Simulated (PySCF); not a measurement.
## Run report: CH2ClNSe, property calculation

The run: property calculation of CH2ClNSe, SMILES NC(Cl)=[Se]. Method and program: PBE/pc-0, RKS (PySCF 2.14.0).

The geometry comes from this level: PBE0-D4/def2-TZVP.

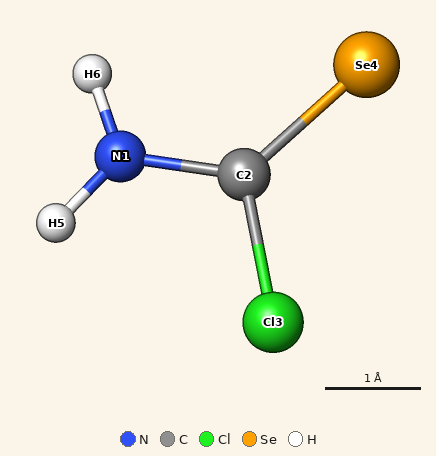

Fig. 1: The input geometry (ball-and-stick view, seen at a tilt; atoms are numbered from 1 in the order of the input). Bond lengths as drawn: C–Cl 1.74 Å, C–N 1.33 Å, C–Se 1.78 Å and H–N 1.01 Å.

**The input (input.py)**
```python
import numpy
from pyscf import gto, scf, dft, lo

system = gto.Mole()
system.atom = '''
N     -1.012893     0.976610     0.310293
C      0.734914    -0.717151    -0.323899
Cl     2.039581    -2.133879     2.335513
Se     1.669951    -1.487970    -3.455742
H     -1.451310     1.321108     2.127832
H     -1.900687     1.920340    -1.081301
'''
system.verbose = 3
system.unit = 'bohr'
system.max_memory = 1860
system.spin = 0
system.basis = 'pc-0'
system.build()

myscf = dft.RKS(system)
myscf.xc = 'pbe'
myscf.conv_tol = 1e-10
myscf.grids.level = 4
myscf.kernel()
if not myscf.converged:
    myscf = myscf.newton().run(myscf.mo_coeff, myscf.mo_occ)

e_tot = myscf.e_tot
print('Final energy', e_tot)
myscf.analyze()
quad = myscf.quad_moment()
occ = myscf.mo_coeff[:, myscf.mo_occ > 0]
iaos = lo.vec_lowdin(lo.iao.iao(system, occ), myscf.get_ovlp())
c = iaos.T @ myscf.get_ovlp() @ occ
pop_iao, q_iao = scf.hf.mulliken_pop(lo.iao.reference_mol(system), (c * myscf.mo_occ[myscf.mo_occ > 0]) @ c.T, numpy.eye(c.shape[0]), verbose=0)
print('IAO charges', numpy.round(q_iao, 4))
```

Machine: 1 thread of Arm Neoverse V2, 24 GiB of memory available, shared host.

Launched with:
```bash
OMP_NUM_THREADS=1 python input.py
```

**The program's output**
```
converged SCF energy = -2952.88633040531
Final energy -2952.8863304053143
**** MO energy ****
MO #1   energy= -451.860282772765  occ= 2
MO #2   energy= -100.630616538425  occ= 2
MO #3   energy= -57.0378607190258  occ= 2
MO #4   energy= -51.4606958510611  occ= 2
MO #5   energy= -51.4584707421953  occ= 2
MO #6   energy= -51.4561163991988  occ= 2
MO #7   energy= -14.0694095045081  occ= 2
MO #8   energy= -10.0376892820831  occ= 2
MO #9   energy= -9.18099092625607  occ= 2
MO #10  energy= -7.45178605944403  occ= 2
MO #11  energy= -6.9992764575642   occ= 2
MO #12  energy= -6.9865754318426   occ= 2
MO #13  energy= -6.9855182800544   occ= 2
MO #14  energy= -5.49136842435851  occ= 2
MO #15  energy= -5.48290463608594  occ= 2
MO #16  energy= -5.47472129424966  occ= 2
MO #17  energy= -1.91832626119144  occ= 2
MO #18  energy= -1.91542763132515  occ= 2
MO #19  energy= -1.90976519264748  occ= 2
MO #20  energy= -1.902720223288    occ= 2
MO #21  energy= -1.90189125143055  occ= 2
MO #22  energy= -0.906764017660551 occ= 2
MO #23  energy= -0.78369978709741  occ= 2
MO #24  energy= -0.654756357734724 occ= 2
MO #25  energy= -0.558027018560223 occ= 2
MO #26  energy= -0.514792511794934 occ= 2
MO #27  energy= -0.421155837941506 occ= 2
MO #28  energy= -0.369977542241285 occ= 2
MO #29  energy= -0.324721292146326 occ= 2
MO #30  energy= -0.27241971122014  occ= 2
MO #31  energy= -0.269725121358334 occ= 2
MO #32  energy= -0.181502463265673 occ= 2
MO #33  energy= -0.151203547445476 occ= 2
MO #34  energy= -0.0472528391072825 occ= 0
MO #35  energy= 0.0137721276518347 occ= 0
MO #36  energy= 0.0576474633857356 occ= 0
MO #37  energy= 0.0704104999349647 occ= 0
MO #38  energy= 0.173076765498579  occ= 0
MO #39  energy= 0.303467810642708  occ= 0
MO #40  energy= 0.621678082099561  occ= 0
MO #41  energy= 0.655529432700865  occ= 0
MO #42  energy= 0.681583850923789  occ= 0
MO #43  energy= 0.685395400104952  occ= 0
MO #44  energy= 0.785106333482452  occ= 0
MO #45  energy= 0.832551723911841  occ= 0
MO #46  energy= 0.852957324638935  occ= 0
MO #47  energy= 0.953269566995915  occ= 0
MO #48  energy= 1.01958174624967   occ= 0
MO #49  energy= 1.10018675826294   occ= 0
MO #50  energy= 1.47828573398973   occ= 0
MO #51  energy= 6.36482760851423   occ= 0
MO #52  energy= 6.38795611717357   occ= 0
MO #53  energy= 6.43224741839135   occ= 0
MO #54  energy= 32.9397710987234   occ= 0
MO #55  energy= 51.8029590037467   occ= 0
MO #56  energy= 290.73384699293    occ= 0
MO #57  energy= 1041.46178618614   occ= 0
 ** Mulliken atomic charges  **
charge of    0N =     -0.30190
charge of    1C =     -0.10897
charge of    2Cl =     -0.03375
charge of    3Se =     -0.02037
charge of    4H =      0.22645
charge of    5H =      0.23854
Dipole moment(X, Y, Z, Debye): -2.20919,  2.16033,  0.40954
Traceless quadrupole moment (Debye*A):

IAO charges [-0.4205 -0.1566 -0.0383  0.0463  0.2777  0.2915]
```

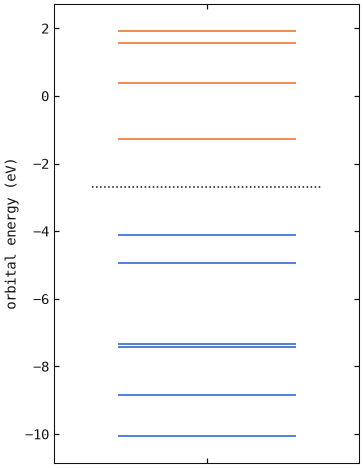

Fig. 2: Orbital energies near the frontier; the dotted line parts filled from empty levels, and levels within 0.02 eV of each other stand side by side. Highest filled −4.11 eV, lowest empty −1.29 eV, 2.82 eV apart.

**Results in brief**

| quantity | value |
| --- | --- |
| outcome | converged |
| total energy | −2952.886330 hartree |
| basis functions | 57 |
| HOMO | −4.11 eV |
| LUMO | −1.29 eV |
| dipole moment | 3.12 D |
| wall time | 9 s |
| peak memory | 0.32 GiB |
